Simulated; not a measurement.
**Run report: Al, single-point calculation**

- system: Al (Fd-3m, 4 atoms in the cell)
- method: DFT, PBE, plane waves, PAW, no spin polarisation

The structure was made by a generator, so it may or may not be a known phase. Figures and captions count atoms from 1; the log counts them from 0 in places.

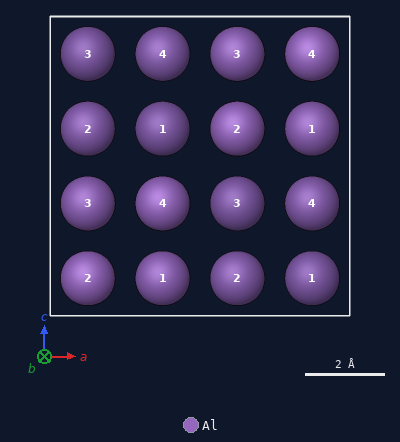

*The structure (spheres-only view of the cell 4 times as large as that of the calculation, set on its symmetry axes, along the b axis; atoms are numbered from 1 in the order of the input).*

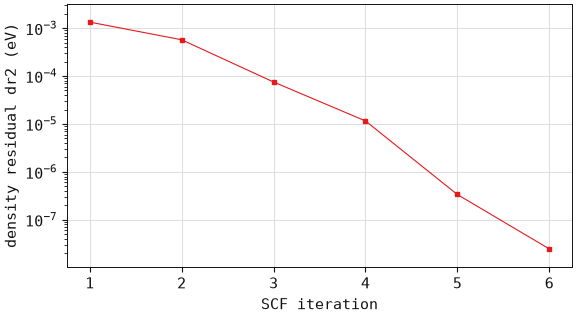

*Convergence of the self-consistent field: density residual dr2 against the SCF iteration.*

The residual falls at every step.

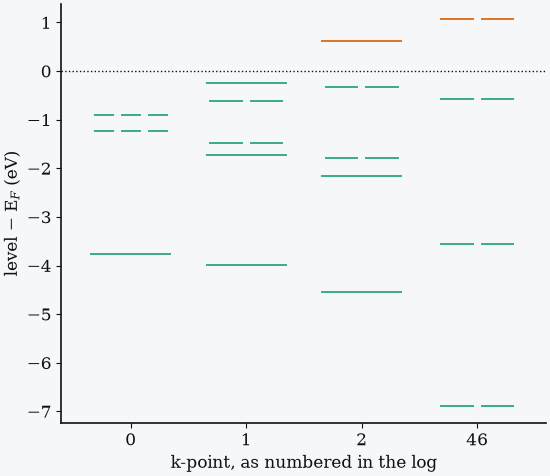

*Kohn–Sham levels near the Fermi level (dotted) at the few k-points that the log prints; levels within 0.02 eV of each other stand side by side.*

The system is metallic on the full mesh.

The input that produced these results follows, with the program's output.

The input
```yaml
crystal:
  lattice:
    - [0.0, 3.8131896713, 3.8131896713]
    - [3.8131896713, 0.0, 3.8131896713]
    - [3.8131896713, 3.8131896713, 0.0]
  atoms:
    - { symbol: Al, position: [0.125, 0.125, 0.625] }
    - { symbol: Al, position: [0.125, 0.125, 0.125] }
    - { symbol: Al, position: [0.625, 0.125, 0.125] }
    - { symbol: Al, position: [0.125, 0.625, 0.125] }
basis:
  ecutwfc: 420
  precision: f64
kpoints:
  mp_grid: { grid: [10, 10, 10] }
hamiltonian:
  xc: pbe
scf:
  occupations: { method: gaussian, width: 0.1 }
  eigensolver: { kind: davidson }
output:
  forces: true
  eigenvalues: true
  stress: true
```

Command:
```bash
dft run input.yaml --threads 1 --pin off --max-ram 2560MiB --backend cpu --events-out ev --progress --plain --runs-dir out
```

Log
```
Engine: dft, aarch64-unknown-linux-gnu
Pseudopotentials: kind: paw
Pseudopotential: Al, paw, valence charge 3, recommended cutoff 420 eV (normal), Al.paw
Functional definition: PBE
  parameter kappa = 0.804
  parameter beta = 0.06672455060314922
  exchange = pbe_x(kappa = kappa, mu = beta*pi^2/3)
  correlation = pbe_c(beta = beta)
Crystal: 4 atoms, lattice volume = 110.891 Å³
Basis set: ecut = 420 eV, 2109 PW (Γ), exchange–correlation on 80×80×80 points (8 copies of the dense FFT grid, shifted against one another)
Bands: 10, of which v1, the nominal top of the filled ones, is band 6 counted from 1 (5 counted from 0)
Symmetry: 48 space group operations
Space group: Fd-3m (ITA 227), of the structure as read, at distance tolerance 4.8e-5 Å
k-points: 47 of 1000
Non-local potential: Al, projectors of the file, l = 0: 2, l = 1: 2, l = 2: 1
PAW form: soft (Blöchl's): semilocal exchange-correlation on the pseudo side does not see the compensation charge
PAW one-centre angular grid: Al, 110 points (default); XC on 64 Gauss nodes
Initial density: superposition of atomic densities (neutral atoms: chi_scale 0, normalization atom), corrected by the library's trained network
Initial wavefunctions: pseudopotential atomic-orbital guess
Functional: x = pbe(κ = 0.804, μ = 0.2195149727645171), c = pbe(β = 0.06672455060314922)
SCF iter   1: F=—  HF=-2147.538753 eV  |F-HF|=—  |Δ(HF+E_count)|=         —  Δρ=9.67e-4  dr2=1.34e-3  ethr=1.77e-3  ⟨swp⟩=9.8  Hψ=3089  notcnv=1
preconditioner: auto → Kerker (q_TF=auto, 1.883 Å⁻¹)  [metal: Δε(μ)=0.032 eV  Ē_g=5.491 eV  σ=0.100 eV  W_gap=0.18  n_scr=14 (ndim 8)  ℏωp=12.2 eV  f_vac=0.000  D(μ)=1.70/eV (n_scr^D=14)]
SCF iter   2: F=—  HF=-2147.540366 eV  |F-HF|=—  |Δ(HF+E_count)|=   1.61e-3  Δρ=5.97e-4  dr2=5.73e-4  ethr=1.12e-5  ⟨swp⟩=4.8  Hψ=1367  notcnv=0  defer=12
SCF iter   3: F=—  HF=-2147.540974 eV  |F-HF|=—  |Δ(HF+E_count)|=   6.08e-4  Δρ=1.41e-4  dr2=7.53e-5  ethr=4.78e-6  ⟨swp⟩=3.1  Hψ=923  notcnv=0  defer=5
SCF iter   4: F=—  HF=-2147.540997 eV  |F-HF|=—  |Δ(HF+E_count)|=   2.29e-5  Δρ=7.84e-5  dr2=1.16e-5  ethr=6.27e-7  ⟨swp⟩=3.9  Hψ=1095  notcnv=0  defer=3
iter 5 solved again at ethr=2.45e-9 eV; its pass at ethr=9.65e-8 eV (dr2=2.94e-7 eV) is discarded
SCF iter   5: F=—  HF=-2147.541013 eV  |F-HF|=—  |Δ(HF+E_count)|=   1.60e-5  Δρ=1.65e-5  dr2=3.37e-7  ethr=2.45e-9  ⟨swp⟩=4.6  Hψ=2284  notcnv=0  defer=2
SCF iter   6: F=-2147.541014 eV  HF=-2147.541014 eV  |F-HF|=1.79e-8  |Δ(HF+E_count)|=   3.83e-7  Δρ=3.73e-6  dr2=2.47e-8  ethr=2.45e-9  ⟨swp⟩=3.0  Hψ=948  notcnv=0  defer=2
the search or the solves at the SCF's close may have found levels that the self-consistency loop had missed (the run counts none). By its estimate they hold under 1e-12 electrons; where the run keeps them, the occupations were computed again with them
SCF 1 converged in 6 iterations: F = -2147.541014 eV  dr2 = 2.47e-8
  Residual-converged pass: ⟨swp⟩=4.0  Hψ=1250  notcnv=0  max |occ|·‖R‖ = 6.5e-6 eV (tolerance 6.7e-6 eV)  dr2=2.35e-8  dr2_onsite=1.26e-10  max |Δocc| = 3.8e-9
  greatest PAW one-centre occupation: 0.479 electrons in one spin orbital (limit 2), on the Al atom at site 3 (counted from 0), in its partial waves of l = 0
SCF converged after 6 iterations
Free energy (F): -2147.541014 eV
Harris-Foulkes:  -2147.541014 eV  (|F-HF|=1.79e-8)
Internal energy: -2147.532510 eV  (E = F + TS)
E sigma→0 (E₀):  -2147.536762 eV
Entropy (-TS):   -0.008504 eV (-2.126 meV/atom)
Fermi energy:    2.885724 eV
--- Per-component energies (eV) ---
  E_band       = -8.191662
  E_kinetic    = 82.305301
  E_local      = -59.783251  (includes V_loc(G=0)·N_el)
  E_nonlocal   = 43.708133
  E_hartree    = 24.281695
  E_xc         = -153.194097
  E_vxc        = -108.038125  (∫ρ·V_xc dr)
  E_paw        = -1869.633533  (= ΣΔE_a)
  E_vpaw       = -14.946422  (= ΣTr[D̂ρ^β])
  E_aug_tail   = -0.000008  (compensation charges beyond the density's cutoff)
  E_ewald      = -215.216751
  E_smearing   = -0.008504  (= −TS)
  E_closure    = 0.000000  (closes the sum)
  Σ components = -2147.541014   (vs F -2147.541014, Δ=0.00e0)
--- Forces (eV/Å), atoms counted from 1 ---
  atom   1  Al     0.00000000    -0.00000000     0.00000000
  atom   2  Al     0.00000000    -0.00000000    -0.00000000
  atom   3  Al     0.00000000    -0.00000000     0.00000000
  atom   4  Al     0.00000000    -0.00000000    -0.00000000
  max |Σ_I F_I| component: 2.22e-30 eV/Å
--- Stress (GPa, compression-positive) ---
        0.008009      -0.000000       0.000000
       -0.000000       0.008009      -0.000000
       -0.000000       0.000000       0.008009
  P = ⅓ Tr σ = 0.0080 GPa (0.080 kbar)
--- Band table (eV; the first three rows and the last of 47) ---
  k-point 0: bands = ["-5.8688", "-0.8742", "1.6587", "1.6587", "1.6587", "1.9870", "1.9870", "1.9870", "4.3565", "4.3565"]
  k-point 1: bands = ["-5.8094", "-1.1014", "1.1590", "1.3990", "1.3990", "2.2692", "2.2692", "2.6489", "4.3198", "4.3198"]
  k-point 2: bands = ["-5.6359", "-1.6681", "0.7343", "1.0966", "1.0966", "2.5556", "2.5556", "3.5015", "4.3937", "4.3937"]
  k-point 46: bands = ["-3.9936", "-3.9936", "-0.6745", "-0.6745", "2.3027", "2.3027", "3.9638", "3.9638", "6.6442", "6.6442"]
```

Key numbers

```csv
quantity,value
outcome,converged
space group (tolerance 0.01 Å),Fd-3m (227)
electrons treated,12
free energy,−2147.5410 eV
Fermi energy,2.886 eV
gap on the k-point mesh,none (metallic)
pressure,0.01 GPa
largest force (length of the vector),under 0.001 eV/Å
hardware,"1 thread of Arm Neoverse V1, 24 GiB of memory available, shared host"
wall time,4.3 s
peak memory,0.34 GiB
```

Notes

Settings chosen away from the usual ones: scf.eigensolver.kind set to davidson; basis.precision set to f64.
